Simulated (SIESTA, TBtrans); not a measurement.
# Green-function transport: 21 atomic layers of AlAs(001), As-terminated, between Pt(100) leads (relaxed at zero bias, lead layers held), part 2 of 3

Which level of theory is enough for the transmission of 21 atomic layers of AlAs(001), As-terminated, between Pt(100) leads (relaxed at zero bias, lead layers held)? The current runs along the third cell vector; the first and last atoms are layers of the leads.

SIESTA 5.4.2 and TBtrans 5.4.2; PBE, numerical atomic orbitals (DZP), PseudoDojo norm-conserving files converted to PSML; other levels are named step by step (the session's first sound run).

So far. Step 2 (Relaxation with the leads held): The path lists 4 of the run's 5 geometries; the energy of the last one is missing from the table. From the first geometry to the last the energy changes by -0.217 eV. Step 3 (Bulk run of the lead): SIESTA lists orbital radii in bohr. The longest on the lead's atoms, 6.39 bohr, is 3.38 Å, so two such orbitals overlap up to 6.77 Å; the nearest atoms of layers two apart are 10.12 Å apart.

## (4) The junction at zero bias, case PBE, DZP, periodic

This step: PBE, numerical atomic orbitals (DZP), PseudoDojo norm-conserving files converted to PSML; periodic run of the junction (SIESTA 5.4.2).

System of this step: 21 atomic layers of AlAs(001), As-terminated, between Pt(100) leads as built, then relaxed. The cell holds 47 atoms: 26 Pt, 11 As and 10 Al. Cell: a = 3.970 Å, b = 3.970 Å, c = 56.441 Å, α = 90.0°, β = 90.0°, γ = 90.0°. Regions: left electrode layer, 8 atoms (8 Pt); scattering region, 31 atoms (10 Pt, 11 As and 10 Al); right electrode layer, 8 atoms (8 Pt). The structure's axis is c.

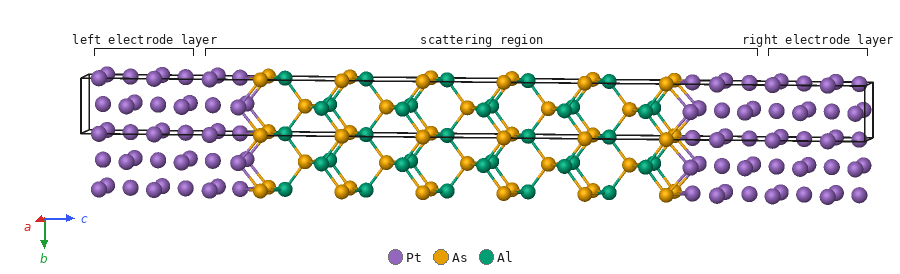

The cell of this step (platinum purple, arsenic orange, aluminium teal). 1×2×1 cells are drawn. Some periodic images of atoms are drawn too.

The junction runs as a periodic cell, and its Hamiltonian is saved for the transmission.

Contents of DEV.fdf:

```
SystemLabel DEV
NumberOfAtoms 47
NumberOfSpecies 3
%block ChemicalSpeciesLabel
  1 78 Pt
  2 33 As
  3 13 Al
%endblock ChemicalSpeciesLabel
LatticeConstant 1.0 Ang
%block LatticeVectors
  3.970000 0.000000 0.000000
  0.000000 3.970000 0.000000
  0.000000 0.000000 56.440683
%endblock LatticeVectors
AtomicCoordinatesFormat Ang
%block AtomicCoordinatesAndAtomicSpecies
  0.000000 0.000000 0.992500 1
  1.985000 1.985000 0.992500 1
  1.985000 0.000000 2.977500 1
  0.000000 1.985000 2.977500 1
  0.000000 0.000000 4.962500 1
  1.985000 1.985000 4.962500 1
  1.985000 0.000000 6.947500 1
  0.000000 1.985000 6.947500 1
  0.000000 -0.000000 8.965895 1
  1.985000 1.985000 8.899210 1
  1.985000 -0.000000 10.870814 1
  0.000000 1.985000 11.023634 1
  0.000000 -0.000000 12.617493 2
  1.985000 0.000000 14.104544 3
  1.985000 1.985000 15.550831 2
  0.000000 1.985000 17.019651 3
  -0.000000 -0.000000 18.479079 2
  1.985000 0.000000 19.937664 3
  1.985000 1.985000 21.396577 2
  0.000000 1.985000 22.853978 3
  0.000000 0.000000 24.313278 2
  1.985000 0.000000 25.770385 3
  1.985000 1.985000 27.228694 2
  0.000000 1.985000 28.686172 3
  0.000000 0.000000 30.143598 2
  1.985000 -0.000000 31.602033 3
  1.985000 1.985000 33.059287 2
  0.000000 1.985000 34.517726 3
  -0.000000 0.000000 35.975649 2
  1.985000 0.000000 37.435288 3
  1.985000 1.985000 38.903109 2
  0.000000 1.985000 40.350588 3
  -0.000000 0.000000 41.839267 2
  1.985000 -0.000000 43.432844 1
  -0.000000 1.985000 43.586248 1
  0.000000 -0.000000 45.493225 1
  1.985000 1.985000 45.561791 1
  1.985000 0.000000 47.530194 1
  -0.000000 1.985000 47.505961 1
  0.000000 0.000000 49.493183 1
  1.985000 1.985000 49.493183 1
  1.985000 0.000000 51.478183 1
  0.000000 1.985000 51.478183 1
  0.000000 0.000000 53.463183 1
  1.985000 1.985000 53.463183 1
  1.985000 0.000000 55.448183 1
  0.000000 1.985000 55.448183 1
%endblock AtomicCoordinatesAndAtomicSpecies
XC.Functional GGA
XC.Authors PBE
PAO.BasisSize DZP
PAO.EnergyShift 0.01 Ry
PAO.SplitNorm 0.15
Mesh.Cutoff 300 Ry
ElectronicTemperature 300 K
Spin non-polarized
MaxSCFIterations 200
SCF.MustConverge true
SCF.DM.Tolerance 0.0001
SCF.H.Tolerance 0.001 eV
SCF.Mixer.Method Pulay
SCF.Mixer.Weight 0.05
SCF.Mixer.History 10
WriteMullikenPop 1
%block kgrid.MonkhorstPack
  6 0 0 0.0
  0 6 0 0.0
  0 0 2 0.0
%endblock kgrid.MonkhorstPack
%block TS.Elecs
  Left
  Right
%endblock TS.Elecs
%block TS.Elec.Left
  HS ELEC.TSHS
  DM-init bulk
  chemical-potential Left
  semi-inf-direction -A3
  electrode-position 1
  bulk true
  Eta 0.0001 eV
  Out-of-core true
  tbt.Out-of-core false
%endblock TS.Elec.Left
%block TS.Elec.Right
  HS ELEC.TSHS
  DM-init bulk
  chemical-potential Right
  semi-inf-direction +A3
  electrode-position end -1
  bulk true
  Eta 0.0001 eV
  Out-of-core true
  tbt.Out-of-core false
%endblock TS.Elec.Right
%block TS.ChemPots
  Left
  Right
%endblock TS.ChemPots
%block TS.ChemPot.Left
  mu V/2
  contour.eq
    begin
      C-Left
      T-Left
    end
%endblock TS.ChemPot.Left
%block TS.Contour.C-Left
  part circle
  from -120.0 eV + V/2 to -10 kT + V/2
  points 40
  method g-legendre
%endblock TS.Contour.C-Left
%block TS.Contour.T-Left
  part tail
  from prev to inf
  points 10
  method g-fermi
%endblock TS.Contour.T-Left
%block TS.ChemPot.Right
  mu -V/2
  contour.eq
    begin
      C-Right
      T-Right
    end
%endblock TS.ChemPot.Right
%block TS.Contour.C-Right
  part circle
  from -120.0 eV - V/2 to -10 kT - V/2
  points 40
  method g-legendre
%endblock TS.Contour.C-Right
%block TS.Contour.T-Right
  part tail
  from prev to inf
  points 10
  method g-fermi
%endblock TS.Contour.T-Right
TS.Elecs.Neglect.Principal true
TS.Contours.Eq.Pole 2.5 eV
%block TS.Contours.nEq
  neq
%endblock TS.Contours.nEq
%block TS.Contour.nEq.neq
  part line
  from -|V|/2 - 5 kT to |V|/2 + 5 kT
  delta 0.02 eV
  method mid-rule
%endblock TS.Contour.nEq.neq
Diag.ParallelOverK true
SaveElectrostaticPotential true
DM.UseSaveDM true
SolutionMethod diagon
TS.HS.Save true
```

Run with:

```sh
OMP_NUM_THREADS=1 mpirun -n 4 siesta DEV.fdf > periodic.scf0.out
```

The program printed:

```text
[set-up: chosen lines alone; mixer, timer, moment and ruler lines and repeats of a warning are left out throughout]
                           *  WELCOME TO SIESTA  *
reinit: Reading from file DEV.fdf
reinit: System Label: DEV
Semicore shell(s) with  8 electrons included in the valence for Pt
Semicore shell(s) with 10 electrons included in the valence for As
# WARNING: This information might be incomplete!
siesta: System type = bulk
initatomlists: Number of atoms, orbitals, and projectors:     47   822  1210
redata: Spin configuration                          = none
redata: Mesh Cutoff                                 =   300.0000 Ry
redata: Max. number of SCF Iter                     =      200
Total number of electrons:   663.000000
siesta: k-grid: Number of k-points = 46
Attempting to read DM from file... Failed...
InitMesh: MESH = 48 x 48 x 600 = 1382400
InitMesh: Mesh cutoff (required, used) =   300.000   312.335 Ry
[...]
iscf     Eharris(eV)        E_KS(eV)     FreeEng(eV)     dDmax    Ef(eV) dHmax(eV)
   scf:    1   -64203.737736  -104569.758595  -104569.841190  1.002493 -0.362977**********
   scf:    2  3608206.240083  1023238.611713  1023238.578381 77.379746-19.025416**********
   scf:    3  -373317.026695   -88740.410054   -88740.478179 77.524787 -2.566600**********
   scf:    4  -125144.900908  -110851.585129  -110851.642444  1.399013 -3.006541934.290016
   scf:    5  -122170.658359  -123197.231708  -123197.328391  0.620161 -2.529847321.717144
   scf:    6  -123330.903242  -124504.613220  -124504.723794  0.354721 -2.300148119.621952
   scf:    7  -124567.125410  -124674.923767  -124675.050283  0.255658 -2.303396 40.503068
   scf:    8  -124676.548441  -124696.227644  -124696.356685  0.146316 -2.347259 19.642052
   scf:    9  -124697.336909  -124704.630969  -124704.765035  0.161765 -2.375531 14.169796
   scf:   10  -124301.377930  -124586.373806  -124586.489113  0.214300 -2.700231101.298403
   scf:   11  -124568.351697  -124700.966016  -124701.095923  0.191597 -2.481115 36.960792
   scf:   12  -122821.389836  -124157.154146  -124157.244845  0.420907 -3.234237218.259141
   scf:   13  -124898.527628  -124710.426210  -124710.567410  0.204183 -2.936255 45.854274
   scf:   14  -124738.818909  -124735.563066  -124735.708833  0.116048 -2.960898  8.637787
   scf:   15  -124738.072406  -124737.480397  -124737.627728  0.065196 -3.004923  6.441336
   scf:   16  -124735.271853  -124737.060232  -124737.208779  0.028727 -3.017331  5.894027
   scf:   17  -124737.694322  -124737.407157  -124737.556192  0.005621 -3.020678  4.691803
   scf:   18  -124737.917906  -124737.688362  -124737.838182  0.008050 -3.019830  3.638701
   scf:   19  -124737.807314  -124737.769377  -124737.920368  0.010439 -3.015155  4.002234
   scf:   20  -124738.086169  -124737.950984  -124738.102430  0.006173 -3.016400  2.690839
   scf:   21  -124737.838653  -124737.914797  -124738.066618  0.007957 -3.026375  2.360832
   scf:   22  -124737.982200  -124737.964011  -124738.115500  0.007665 -3.013974  2.434203
   scf:   23  -124738.124973  -124738.151852  -124738.304467  0.013008 -2.962420  1.171548
   scf:   24  -124738.058546  -124738.128631  -124738.281675  0.007262 -2.966009  1.560005
   scf:   25  -124738.208285  -124738.184385  -124738.337019  0.007087 -2.951313  0.313474
   scf:   26  -124738.199503  -124738.194162  -124738.346620  0.003396 -2.943951  0.331176
   scf:   27  -124738.206136  -124738.202514  -124738.354975  0.004466 -2.934072  0.213040
   scf:   28  -124738.204320  -124738.203715  -124738.356158  0.001411 -2.931043  0.113304
   scf:   29  -124738.203750  -124738.203816  -124738.356272  0.000564 -2.930297  0.106087
   scf:   30  -124738.203344  -124738.203789  -124738.356338  0.000715 -2.930678  0.091743
   scf:   31  -124738.203568  -124738.203934  -124738.356465  0.000864 -2.928671  0.101463
   scf:   32  -124738.203928  -124738.203987  -124738.356579  0.000406 -2.928626  0.068761
   scf:   33  -124738.203971  -124738.204004  -124738.356692  0.000554 -2.929057  0.040283
   scf:   34  -124738.203936  -124738.203976  -124738.356721  0.000342 -2.929382  0.012001
   scf:   35  -124738.203922  -124738.203954  -124738.356721  0.000145 -2.929529  0.019858
   scf:   36  -124738.203957  -124738.203957  -124738.356727  0.000056 -2.929555  0.010501
   scf:   37  -124738.203957  -124738.203957  -124738.356727  0.000007 -2.929568  0.010758
   scf:   38  -124738.203956  -124738.203957  -124738.356726  0.000018 -2.929570  0.010741
   scf:   39  -124738.203957  -124738.203958  -124738.356727  0.000041 -2.929542  0.003988
   scf:   40  -124738.203958  -124738.203959  -124738.356728  0.000047 -2.929482  0.006302
   scf:   41  -124738.203965  -124738.203963  -124738.356729  0.000056 -2.929574  0.003354
   scf:   42  -124738.203971  -124738.203967  -124738.356732  0.000046 -2.929605  0.002816
   scf:   43  -124738.203963  -124738.203965  -124738.356733  0.000083 -2.929596  0.001964
   scf:   44  -124738.203965  -124738.203965  -124738.356734  0.000039 -2.929565  0.001562
   scf:   45  -124738.203965  -124738.203965  -124738.356734  0.000016 -2.929549  0.002415
   scf:   46  -124738.203968  -124738.203966  -124738.356734  0.000016 -2.929523  0.001760
   scf:   47  -124738.203969  -124738.203968  -124738.356734  0.000009 -2.929515  0.000781
SCF Convergence by DM+H criterion
max |DM_out - DM_in|         :     0.0000085465
max |H_out - H_in|      (eV) :     0.0007811936
SCF cycle converged after 47 iterations
[...]
siesta: E_KS(eV) =          -124738.2040
[...]
Max    0.208637    constrained
[...]
siesta: Final energy (eV):
siesta:  Band Struct. =  -20552.476845
siesta:       Kinetic =   49425.726566
siesta:       Hartree =  789609.597075
siesta:         Edftu =       0.000000
siesta:       Eso     =       0.000000
siesta:    Ext. field =       0.000000
siesta:         Exch. =  -22796.688178
siesta:         Corr. =   -1421.867031
siesta:     Bulk bias =       0.000000
siesta:   Exch.-corr. =  -24218.555209
siesta:  Ion-electron =-1632043.932205
siesta:       Ion-ion =  692488.959805
siesta:       Ekinion =       0.000000
siesta: D3 dispersion =       0.000000
siesta:         Total = -124738.203968
siesta:         Fermi =      -2.929515
[...]
WARNING: BASIS_ENTHALPY and BASIS_HARRIS_ENTHALPY files are deprecated. They will be removed in future releases.
[...]
Job completed
Job completed
```

Elapsed: 23 min, on 4 MPI ranks of Arm Neoverse V2, shared host; peak memory 2 GiB.

This step gave:

| Quantity | Value |
| --- | --- |
| free energy | -124738.3567 eV |
| Fermi energy | -2.930 eV |
| orbitals | 822 |
| lead step | 0.004007 eV |

This run is periodic; the leads' self-energies come in only at the next step. Counted from each run's Fermi level, the end layer's on-site energies lie 0.0040 eV from those of the bulk electrode, a small step on average.

## (5) T(E) at 0 V, case PBE, DZP, periodic

This step: PBE, numerical atomic orbitals (DZP), PseudoDojo norm-conserving files converted to PSML; Hamiltonian of the periodic cell between leads' self-energies (TBtrans 5.4.2).

With the Hamiltonian fixed, the transmission follows on an energy grid along the real axis; no further self-consistency is needed.

Contents of TBT.fdf:

```
TS.Voltage 0 eV
TBT.HS DEV.TSHS
%block TBT.k
  8 0 0 0.0
  0 8 0 0.0
  0 0 1 0.0
%endblock TBT.k
%block TBT.Contour.line
  from -1.02 eV to 1.02 eV
  delta 0.04 eV
  method mid-rule
%endblock TBT.Contour.line
TBT.T.Bulk true
TBT.DOS.Gf true
TBT.T.Eig 3
TBT.Elecs.Eta 0.0001 eV
%include DEV.fdf
```

Run with:

```sh
OMP_NUM_THREADS=1 mpirun -n 4 tbtrans TBT.fdf > periodic.tbt0.out
```

The program printed:

```text
[set-up: chosen lines alone; mixer, timer, moment and ruler lines and repeats of a warning are left out throughout]
                           *  WELCOME TO TBtrans  *
reinit: Reading from file TBT.fdf
reinit: System Label: DEV
tbt: Number of transport k-points = 34
tbt: Electronic temperature (reference)             =  300.0000 K
tbt: No applied bias
tbt:           >> Electrodes <<
tbt: >> Left
tbt:   Chemical shift                               =    0.000000 eV
tbt:   Electronic temperature                       =  300.000000 K
tbt:   Electrode self-energy imaginary Eta          =  0.1000E-03 eV
tbt: >> Right
tbt:   Chemical shift                               =    0.000000 eV
tbt:   Electronic temperature                       =  300.000000 K
tbt:   Electrode self-energy imaginary Eta          =  0.1000E-03 eV
ts:              >> TBtrans contour <<
 Left principal cell is perfect!
 Right principal cell is perfect!
Region (31): [A]-device
  [ 9 -- 39 ]
  [ 1 -- 8 ]
  [ 9 -- 14 ]
  [ 40 -- 47 ]
  [ 33 -- 39 ]
Region (6): [TRI] device region
tbt: [memory] sum of electrode and sparse: 18.257 MB
tbt: Estimated file size of DEV.TBT.nc: 5.486 MB
[...]
Currents (ensure entire Fermi function window):
Left -> Right, V [V] / I [A]:  0.00000     V /  0.00000     A
Left -> Right, V [V] / P [W]:  0.00000     V /  0.00000     W
```

Run time: 2.5 min. Hardware: 4 MPI ranks; peak memory 0.26 GiB.

Numbers from this step:

```
transmission at the Fermi level : 2.12e-5
open channels of the lead       : 4.058
conductance                     : 2.25e-5 G₀
conductance per area            : 1.10e10 S/m²
```

One spin. The transmission by energy, zero at the Fermi level:

```tsv
energy (eV)	transmission
-1.000	2.5e-4
-0.840	1.1e-4
-0.680	5.6e-5
-0.520	3.4e-5
-0.400	2.7e-5
-0.240	2.1e-5
-0.080	2.0e-5
0.000	2.1e-5
0.080	2.5e-5
0.240	1.0e-4
0.400	5.5e-4
0.480	0.0159
0.520	0.0155
0.680	0.00483
0.840	0.0604
0.920	0.0748
1.000	0.0472
```

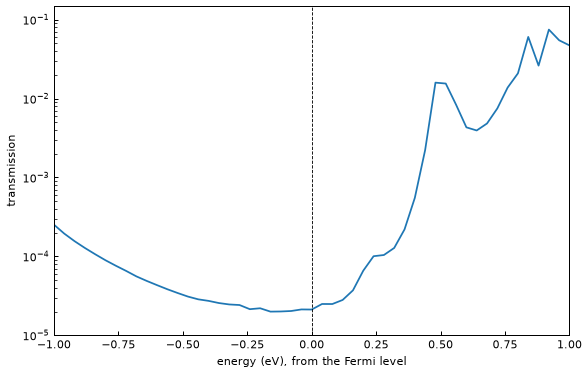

Transmission, plotted against energy.

At the mean Fermi level; k in fractions of b1, b2. Transmission by k:

```tsv
k1	k2	weight	t
-0.375	0	0.03125	4.49e-5
-0.25	0	0.03125	2.98e-5
-0.125	0	0.03125	3.50e-5
0	0	0.01562	7.28e-4
0.5	0	0.01562	6.04e-5
-0.375	0.125	0.03125	2.40e-7
-0.25	0.125	0.03125	9.59e-7
-0.125	0.125	0.03125	1.06e-5
0	0.125	0.03125	3.11e-5
0.125	0.125	0.03125	1.06e-5
0.25	0.125	0.03125	9.59e-7
0.375	0.125	0.03125	2.40e-7
0.5	0.125	0.03125	7.11e-8
-0.375	0.25	0.03125	4.04e-8
-0.25	0.25	0.03125	1.17e-6
-0.125	0.25	0.03125	9.68e-7
0	0.25	0.03125	2.84e-5
0.125	0.25	0.03125	9.68e-7
0.25	0.25	0.03125	1.17e-6
0.375	0.25	0.03125	4.04e-8
0.5	0.25	0.03125	5.70e-8
-0.375	0.375	0.03125	7.12e-6
-0.25	0.375	0.03125	3.76e-8
-0.125	0.375	0.03125	2.43e-7
0	0.375	0.03125	4.29e-5
0.125	0.375	0.03125	2.43e-7
0.25	0.375	0.03125	3.76e-8
0.375	0.375	0.03125	7.12e-6
0.5	0.375	0.03125	5.03e-9
-0.375	0.5	0.03125	4.07e-9
-0.25	0.5	0.03125	6.03e-8
-0.125	0.5	0.03125	7.84e-8
0	0.5	0.01562	5.81e-5
0.5	0.5	0.01562	3.36e-9
```

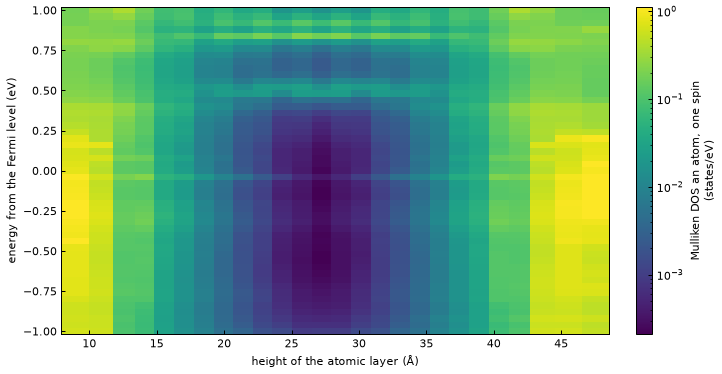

Mulliken DOS an atom, one spin over height of the atomic layer and energy from the Fermi level.

One spin. The open channels of the lead by energy, zero at the Fermi level:

```tsv
energy (eV)	open channels of the lead
-1.000	4.00
-0.800	3.62
-0.600	4.18
-0.400	4.75
-0.200	5.18
0.000	4.06
0.200	2.20
0.400	2.14
0.600	1.64
0.800	1.76
1.000	1.77
```

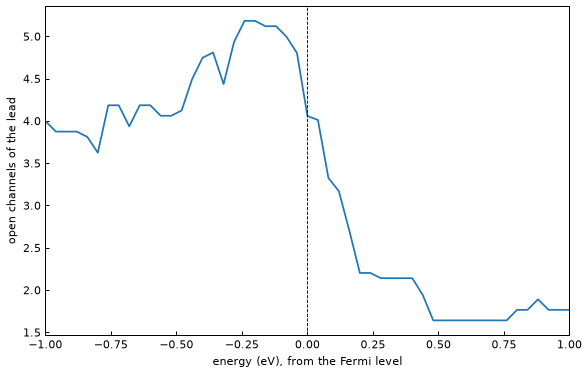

Open channels of the lead, plotted against energy.

One spin; device region. Table of density of states, device by energy, zero at the Fermi level; read off at these points:

```tsv
energy (eV)	density of states, device (states/eV)
-1.000	6.39
-0.920	6.54
-0.840	5.88
-0.680	7.20
-0.520	6.83
-0.400	7.98
-0.280	10.3
-0.240	10.1
-0.080	8.74
-0.040	9.89
0.000	7.45
0.080	7.56
0.160	8.24
0.240	5.42
0.400	4.71
0.520	2.75
0.680	2.27
0.840	5.19
1.000	4.03
```

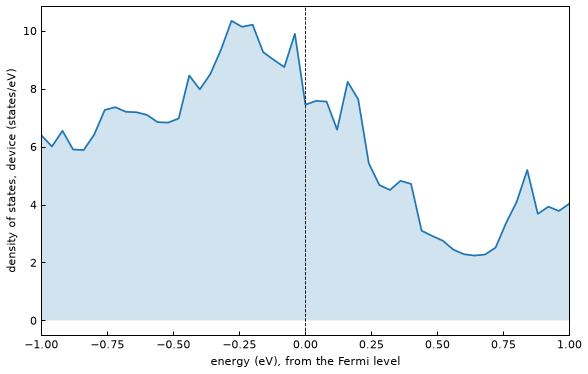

Density of states, device against energy.

The eigenchannel transmission by energy, zero at the Fermi level:

```tsv
energy (eV)	channel 1	channel 2	channel 3
-1.000	2.3e-4	1.2e-5	9.1e-6
-0.880	1.2e-4	4.3e-6	1.2e-6
-0.760	7.4e-5	2.0e-6	2.8e-7
-0.640	4.8e-5	8.1e-7	8.4e-8
-0.520	3.4e-5	3.4e-7	1.4e-8
-0.400	2.7e-5	4.7e-7	8.1e-9
-0.280	2.4e-5	5.2e-7	5.6e-9
-0.160	1.9e-5	6.0e-7	7.7e-9
-0.040	2.0e-5	1.1e-6	3.7e-9
0.000	2.0e-5	9.1e-7	4.6e-9
0.040	2.4e-5	1.1e-6	2.3e-8
0.160	3.5e-5	2.5e-6	1.6e-8
0.280	9.5e-5	9.3e-6	7.1e-8
0.400	4.7e-4	7.9e-5	1.8e-7
0.520	0.00998	0.00552	6.0e-7
0.640	0.00259	0.00135	1.9e-6
0.760	0.0120	0.00181	4.3e-6
0.880	0.0177	0.00849	4.2e-6
1.000	0.0442	0.00297	4.4e-7
```

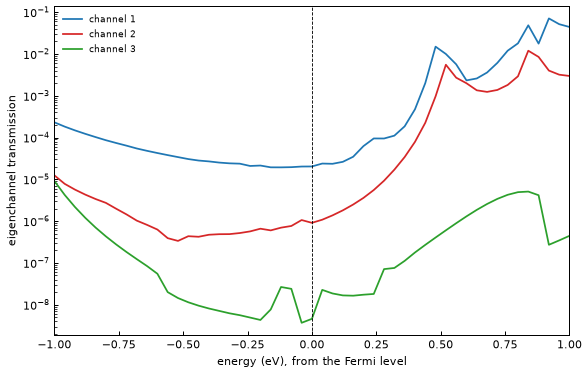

Eigenchannel transmission against energy.

The conductance is 2.2e-5 G0. The largest eigenchannels at the Fermi level pass 2.0e-5 and 9.1e-7 (means over the transverse mesh). A single transverse k-point gives 54 % of T at the Fermi level, so the value hangs on the mesh. By hand: With G0 = 2e²/h = 77.48 µS, G = 2.2e-5 × 77.48 µS = 0.00174 µS, a resistance of 575 MΩ a cell. Per area that is a resistance of 90.6 Ω µm². The largest transmission lies at normal incidence, 7.3e-4.

## (6) The junction at zero bias, case basis SZP

This step: PBE, numerical atomic orbitals (SZP), PseudoDojo norm-conserving files converted to PSML; periodic run of the junction (SIESTA 5.4.2).

Changed here: basis SZP. A smaller basis is cheaper as a rule and a larger one more complete; the conductance shows what that is worth. The electrode was run again at this level first.

DEV.fdf, as its differences from that of step 4:

```diff
@@ -66,3 +66,3 @@
 XC.Authors PBE
-PAO.BasisSize DZP
+PAO.BasisSize SZP
 PAO.EnergyShift 0.01 Ry
```

Run with:

```sh
OMP_NUM_THREADS=1 mpirun -n 4 siesta DEV.fdf > szp.scf0.out
```

The program printed:

```text
[...]
initatomlists: Number of atoms, orbitals, and projectors:     47   582  1210
siesta: k-grid: Number of k-points = 46
Attempting to read DM from file... Failed...
InitMesh: MESH = 48 x 48 x 600 = 1382400
[...]
iscf     Eharris(eV)        E_KS(eV)     FreeEng(eV)     dDmax    Ef(eV) dHmax(eV)
[...]
scf:   48  -124726.428666  -124726.428666  -124726.581749  0.000044 -3.022226  0.002562
   scf:   49  -124726.428666  -124726.428666  -124726.581750  0.000055 -3.022228  0.002031
   scf:   50  -124726.428667  -124726.428667  -124726.581750  0.000020 -3.022209  0.001140
   scf:   51  -124726.428668  -124726.428667  -124726.581750  0.000010 -3.022193  0.000797
[...]
SCF Convergence by DM+H criterion
max |DM_out - DM_in|         :     0.0000098681
max |H_out - H_in|      (eV) :     0.0007970122
SCF cycle converged after 51 iterations
siesta:         Total = -124726.428667
siesta:         Fermi =      -3.022193
Job completed
```

Elapsed: 9.6 min, on 4 MPI ranks; peak memory 1.6 GiB.

This step gave:

```
free energy  : -124726.5817 eV
Fermi energy : -3.022 eV
orbitals     : 582
lead step    : 0.002795 eV
```

Counted from each run's Fermi level, the end layer's on-site energies lie 0.0028 eV from those of the bulk electrode, a small step on average. The largest force on an atom between the electrode layers is 0.36 eV/Å.

(Continued in part 3 of 3.)

[Logs are printed without paths, hosts, clocks, repeated set-up lines and the standing remarks that a program may print on its own settings, such as how far it seeks lower states.]

[Hosts, paths, dates, database ids (printed as entryN), source tags and the programs' standing remarks are cut or masked in the printed files.]

[The hand estimate by Mott's formula is printed only where it lies within 25 % of the full integral.]
